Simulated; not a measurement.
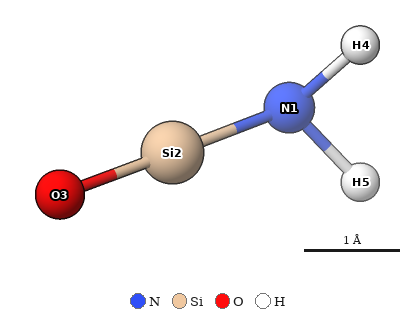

Figure 1. The structure (ball-and-stick view, seen at a tilt; atoms are numbered from 1 in the order of the input). Bond lengths as drawn: H–N 1.14 Å, N–Si 1.52 Å and O–Si 1.45 Å.

# Two runs on SiNH$_{2}$O

System: SiNH$_{2}$O, charge +1.
Method of the first run: RKS r2SCAN-D4/def2-TZVP.

Text and figures count atoms from 1; the logs count them from 0 in places.

Input file, the first run:
```yaml
crystal:
  periodic: [false, false, false]
  atoms:
    - { symbol: "N", position_ang: [-0.451292, 0.360946, -0.275024] }
    - { symbol: Si, position_ang: [0.550963, -0.569495, 0.388827] }
    - { symbol: O, position_ang: [1.49138, -1.469812, 1.022961] }
    - { symbol: H, position_ang: [-0.638368, 1.376604, 0.204594] }
    - { symbol: H, position_ang: [-0.21198, 0.749326, -1.318331] }
total_charge: 1
basis:
  gaussian: { orbitals: def2-TZVP }
hamiltonian:
  xc: r2scan
  dispersion: d4
output:
  forces: true
```

Command:
```bash
dft run input.yaml --threads 1 --pin off --max-ram 2560MiB --backend cpu --events-out ev --progress --plain --runs-dir out
```

Hardware: 1 thread of Intel Xeon (Granite Rapids), 64 GiB of memory available, shared host.

Output (the first run):
```
Engine: dft, x86_64-unknown-linux-gnu
Functional definition: r2SCAN
  parameter k0 = 0.174
  parameter k1 = 0.065
  parameter a1 = 4.9479
  exchange = r2scan_x(k0 = k0, k1 = k1, a1 = a1)
  correlation = r2scan_c
646 factors; their error is unknown
mean field evaluation 1: about -11407.4076 eV, gradient 1.3e2 eV
mean field evaluation 2: about -11267.0859 eV, gradient 2.1e2 eV
mean field evaluation 4: about -11434.2662 eV, gradient 3.2e1 eV
mean field evaluation 8: about -11436.7553 eV, gradient 1.0e-1 eV
mean field evaluation 16: about -11436.7443 eV, gradient 3.2e-3 eV
mean field -11436.74434576 eV, -420.2926026030 hartree, gradient 3.4e-5 eV, S^2 0.000000; 0 other end points of the search recorded, 0 dependent functions left out
the calculation of the forces begins
reference -11436.74435493 eV, -420.2926029401 hartree; 15, 15 occupied and 96, 96 virtual orbitals, 646 factors
Total energy: -11436.75809601 eV, -420.2931079154 hartree
Atom 0 at    -0.451292     0.360946    -0.275024 Å, force    -3.242262     8.709942    -4.495324 eV/Å
Atom 1 at     0.550963    -0.569495     0.388827 Å, force     1.829865    -1.674399     1.201998 eV/Å
Atom 2 at     1.491380    -1.469812     1.022961 Å, force     2.206526    -2.315489     1.571515 eV/Å
Atom 3 at    -0.638368     1.376604     0.204594 Å, force     0.098619    -3.089248    -0.909513 eV/Å
Atom 4 at    -0.211980     0.749326    -1.318331 Å, force    -0.892747    -1.630806     2.631324 eV/Å
Dipole moment:    -0.565661     0.948997    -0.549258 e Å
```

The input of the second run differs as follows (lines with − go, lines with + come):
```diff
-    - { symbol: "N", position_ang: [-0.451292, 0.360946, -0.275024] }
-    - { symbol: Si, position_ang: [0.550963, -0.569495, 0.388827] }
-    - { symbol: O, position_ang: [1.49138, -1.469812, 1.022961] }
-    - { symbol: H, position_ang: [-0.638368, 1.376604, 0.204594] }
-    - { symbol: H, position_ang: [-0.21198, 0.749326, -1.318331] }
+    - { symbol: "N", position_ang: [-0.463449, 0.505326, -0.337897] }
+    - { symbol: Si, position_ang: [0.576247, -0.572242, 0.397037] }
+    - { symbol: O, position_ang: [1.527166, -1.546818, 1.064698] }
+    - { symbol: H, position_ang: [-1.190976, 1.024096, 0.198847] }
+    - { symbol: H, position_ang: [-0.762893, 0.394325, -1.330132] }
```

Predict how the results change.

With the same method and basis, the second run lies 22.5 kcal/mol lower. The largest force goes from 10.324 to 1.163 eV/Å.

Output (the second run):
```
Engine: dft, x86_64-unknown-linux-gnu
Functional definition: r2SCAN
  parameter k0 = 0.174
  parameter k1 = 0.065
  parameter a1 = 4.9479
  exchange = r2scan_x(k0 = k0, k1 = k1, a1 = a1)
  correlation = r2scan_c
646 factors; their error is unknown
mean field evaluation 1: about -11407.5894 eV, gradient 1.3e2 eV
mean field evaluation 2: about -11257.4651 eV, gradient 2.2e2 eV
mean field evaluation 4: about -11435.0012 eV, gradient 3.2e1 eV
mean field evaluation 8: about -11437.7278 eV, gradient 4.1e-1 eV
mean field evaluation 16: about -11437.7182 eV, gradient 3.4e-3 eV
mean field -11437.71817252 eV, -420.3283900762 hartree, gradient 6.2e-6 eV, S^2 0.000000; 0 other end points of the search recorded, 0 dependent functions left out
the calculation of the forces begins
reference -11437.71818146 eV, -420.3283904047 hartree; 15, 15 occupied and 96, 96 virtual orbitals, 646 factors
Total energy: -11437.73175132 eV, -420.3288890879 hartree
Atom 0 at    -0.463449     0.505326    -0.337897 Å, force    -0.364690    -0.472109     0.092351 eV/Å
Atom 1 at     0.576247    -0.572242     0.397037 Å, force    -0.266304     0.052141    -0.096036 eV/Å
Atom 2 at     1.527166    -1.546818     1.064698 Å, force    -0.649053     0.815194    -0.517494 eV/Å
Atom 3 at    -1.190976     1.024096     0.198847 Å, force     0.789715    -0.417832    -0.274063 eV/Å
Atom 4 at    -0.762893     0.394325    -1.330132 Å, force     0.490330     0.022605     0.795242 eV/Å
Dipole moment:    -0.797839     0.645451    -0.489235 e Å
```

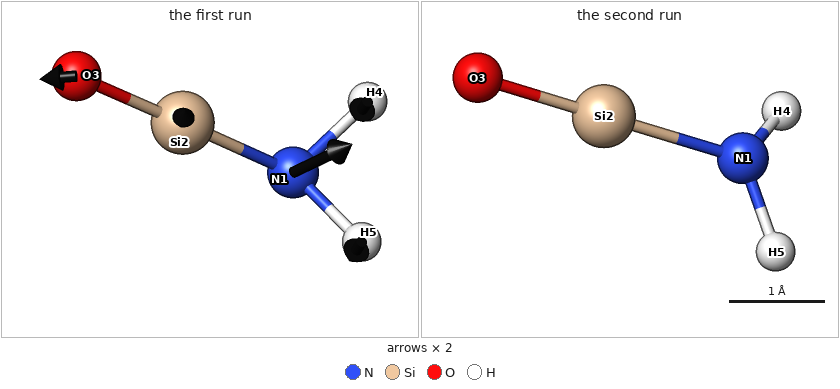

Figure 2. The two input geometries at one scale (ball-and-stick view, seen at a tilt). The black arrows on the first give the shifts of the atoms after the best rigid fit, magnified 2 times. N1 moves most after the best rigid fit: 0.45 Å. By element the largest moves are N 0.45 Å, H 0.22 Å, O 0.20 Å, Si 0.14 Å. Among the contacts that change: N1–Si2 1.520 → 1.668 Å, N1–H4 1.139 → 1.042 Å, Si2–O3 1.448 → 1.517 Å.

The two runs side by side:

```csv
quantity,the first run,the second run
outcome,converged,converged
total energy (hartree),−420.293108,−420.328889
largest force (eV/Å),10.324,1.163
basis functions,111,111
wall time (shared host),2 s,2.1 s
```
